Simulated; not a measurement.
```sh
dft run in.yaml --threads 4 --pin off --events-out ev --progress --plain --max-ram 9574MiB
```

```yaml
crystal:
  periodic: [false, false, false]
  atoms:
    - {symbol: Si, position_ang: [0.406346, -0.922103, -0.568483]}
    - {symbol: S, position_ang: [-0.540990, -2.342245, 1.093165]}
    - {symbol: O, position_ang: [-0.281698, 0.533877, -0.947048]}
    - {symbol: C, position_ang: [-0.184812, 1.810258, -0.385254]}
    - {symbol: H, position_ang: [1.860513, -1.227544, -0.479581]}
    - {symbol: H, position_ang: [-0.125163, -1.689108, -1.735545]}
    - {symbol: H, position_ang: [0.228642, -1.016203, 1.482163]}
    - {symbol: H, position_ang: [0.821847, -0.004988, 1.160748]}
    - {symbol: H, position_ang: [-1.693798, -1.637079, 1.101130]}
    - {symbol: H, position_ang: [0.535901, 2.423318, -0.951848]}
    - {symbol: H, position_ang: [-1.170722, 2.298196, -0.438333]}
    - {symbol: H, position_ang: [0.143832, 1.773620, 0.668886]}
basis:
  gaussian: {orbitals: def2-SVP}
hamiltonian: {xc: pbe0, dispersion: d4}
phonons: {}
scf: {lower_state_search: off}
```

Geometry: start.

What structure does this define?

It has 12 atoms: 1 carbon, 8 hydrogen, 1 oxygen, 1 sulfur and 1 silicon (CH₈OSSi). Judged by distances it falls into 2 fragments: CH7OSSi, H. Coordination, clear cases only: 1 S trigonal pyramidal; 1 O bent; 1 C tetrahedral.

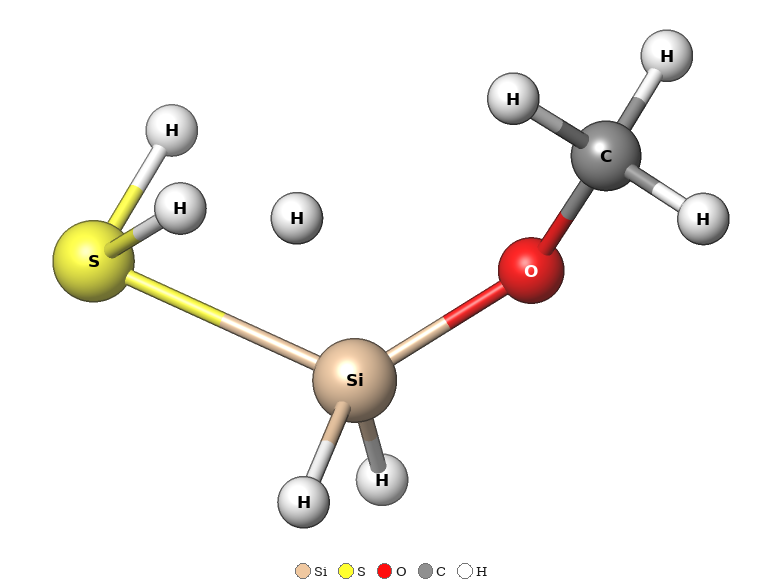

Run time: a run of the PBE0-D4/def2-SVP calculation behind this (12 atoms in its input) took 74 s of wall time on 4 threads of Arm Neoverse V1. The host was shared, and the program was a development build.
